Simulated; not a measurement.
# Calculations on C₂H₆B₂

### Relaxation

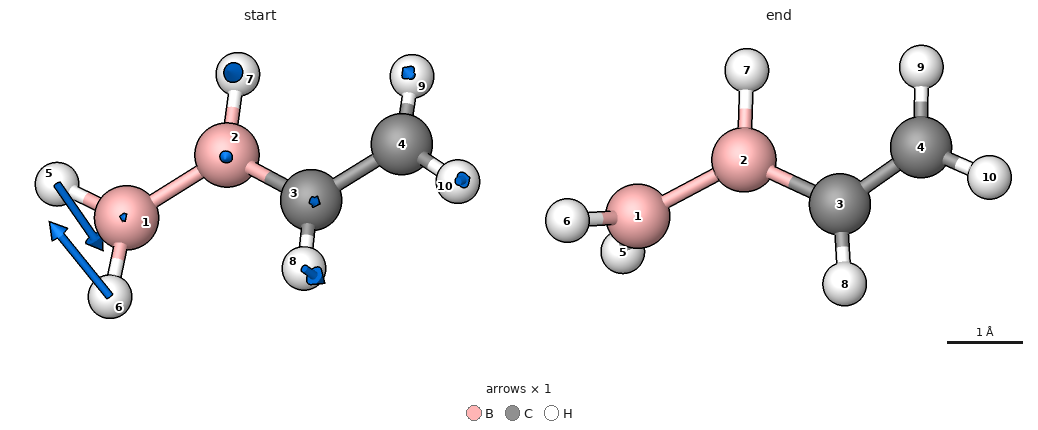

The structure of C₂H₆B₂ before (left) and after (right) a relaxation, at one scale. The blue arrows give the displacements, at their true length.

A ball-and-stick model, seen from a free direction.

The run was meant to prepare an end point of a later path (torsion) calculation, from a guessed geometry; whether the relaxed structure still is that end point isn't judged here.

The calculation used an electronic-structure code, RKS B3LYP/cc-pVDZ. Settings: no spin polarisation; force threshold 0.015 eV/Å; at most 40 steps.

> Summarise the run.

The energy falls by 109.0 kJ/mol in 13 accepted moves (14 points after the start). Largest force component: 6.9 eV/Å at the start, 0.0075 eV/Å at the end. The line search rejected the trial step at point 11 of the run, counted from 0. The largest move after the best rigid fit is that of H6, 1.33 Å. Largest moves by element: H 1.33 Å, B 0.18 Å, C 0.16 Å. Near-neighbour distances that change, for instance: C4–H9 1.006 → 1.095 Å, C3–C4 1.437 → 1.349 Å, C3–H8 1.038 → 1.098 Å, B1–B2 1.597 → 1.653 Å. Among the angles between lasting bonds that change: B1–B2–C3 119.1° → 129.2°, C3–C4–H10 114.9° → 122.7°, H9–C4–H10 123.7° → 116.4°. Among other motions, groups turn about B1–B2 by about 90°. The run took roughly 60 core-seconds on a shared host.

### Relaxation

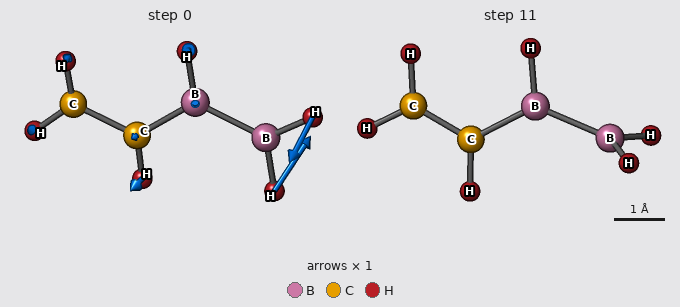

The structure of C₂H₆B₂ before (left) and after (right) a relaxation, at one scale. The blue arrows give the displacements, at their true length.

A ball-and-stick model, seen at a tilt.

The run was meant to prepare an end point of a later path (torsion) calculation, from a guessed geometry; whether the relaxed structure still is that end point isn't judged here.

Computed with an electronic-structure code, RKS B3LYP/cc-pVDZ. Set-up: no spin polarisation; force threshold 0.015 eV/Å; at most 40 steps.

What changed between the two?

Answer. The largest move after the best rigid fit is that of an H atom, 1.38 Å. Largest moves by element: H 1.38 Å, B 0.18 Å, C 0.17 Å. Among the contacts that change: C–H 1.006 → 1.095 Å, C–C 1.437 → 1.349 Å, C–H 1.038 → 1.098 Å, B–B 1.597 → 1.653 Å. Among the angles between lasting bonds that change: B–B–C 119.1° → 129.2°, C–C–H 114.9° → 122.7°, H–C–H 123.7° → 116.4°. Among other motions, groups turn about B–B by about 90°. Over 11 geometry steps the energy falls by 1.124 eV. The largest force component goes from 5 to 0.0051 eV/Å.

### Path

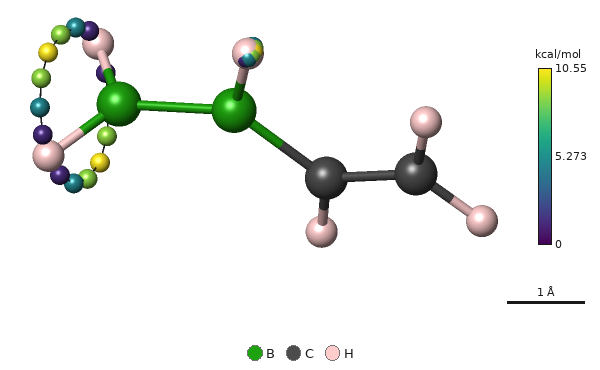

A search for the minimum-energy path of C2H6B2 by the nudged elastic band. Images are numbered from 0 (start) to 8 (end). The start is drawn whole; smaller spheres mark the moving atoms (H) in the later images, joined by lines and coloured by the energy of the image relative to the start. The picture is a ball-and-stick view, seen from a free direction.

Computed with RKS B3LYP/cc-pVDZ.

Input file:
```yaml
crystal:
  periodic: [false, false, false]
  atoms:
    - { symbol: B, position_ang: [-1.697713, 0.647175, -1.061273] }
    - { symbol: B, position_ang: [-0.16614, 0.358938, -0.510907] }
    - { symbol: C, position_ang: [0.297073, -0.497646, 0.696687] }
    - { symbol: C, position_ang: [1.601686, -0.630869, 1.013826] }
    - { symbol: H, position_ang: [-2.221898, -0.040175, -1.91058] }
    - { symbol: H, position_ang: [-2.349256, 1.600771, -0.69448] }
    - { symbol: H, position_ang: [0.722404, 0.899482, -1.147773] }
    - { symbol: H, position_ang: [-0.426926, -1.02403, 1.332454] }
    - { symbol: H, position_ang: [2.376894, -0.131751, 0.422749] }
    - { symbol: H, position_ang: [1.946876, -1.233095, 1.862197] }
basis:
  gaussian: { orbitals: cc-pVDZ }
hamiltonian:
  xc: b3lyp
neb:
  order_check: false
  images: 7
  f_tol: 0.05
  max_iterations: 36
  initial_path: idpp
  final_atoms:
    - { symbol: B, position_ang: [-1.69747371, 0.64764258, -1.06144492] }
    - { symbol: B, position_ang: [-0.16621486, 0.35810078, -0.51152979] }
    - { symbol: C, position_ang: [0.29713369, -0.49822493, 0.69586432] }
    - { symbol: C, position_ang: [1.60157299, -0.63069949, 1.01352603] }
    - { symbol: H, position_ang: [-2.34771686, 1.60189575, -0.69374208] }
    - { symbol: H, position_ang: [-2.22296005, -0.04068889, -1.90916979] }
    - { symbol: H, position_ang: [0.72207318, 0.89862228, -1.14859996] }
    - { symbol: H, position_ang: [-0.42690897, -1.0239391, 1.3320231] }
    - { symbol: H, position_ang: [2.37760109, -0.13199944, 0.42292684] }
    - { symbol: H, position_ang: [1.9458935, -1.23190955, 1.86304626] }
```

Command:
```bash
dft run input.yaml --threads 1 --pin off --max-ram 2048MiB --backend cpu --events-out ev --progress --plain --runs-dir out
```

**What moves, how far, and at what cost in energy?**

The motion is a rotation about the B–B bond by about 180°. No bond forms or breaks between the ends. Among the angles between lasting bonds that change up to the highest image: B–B–C 129.2° → 122.9°, B–B–H 115.1° → 121.3°. The barrier is about 10.5 kcal/mol in both directions, with image 4 at the top; the ends have the same energy. The band converged in 6 iterations. The largest component of the band force went from 2.3 to 0.048 eV/Å. The climbing image converged on the top of the path. Its vibrational analysis gives one imaginary mode (387i cm⁻¹), as a transition state must have.
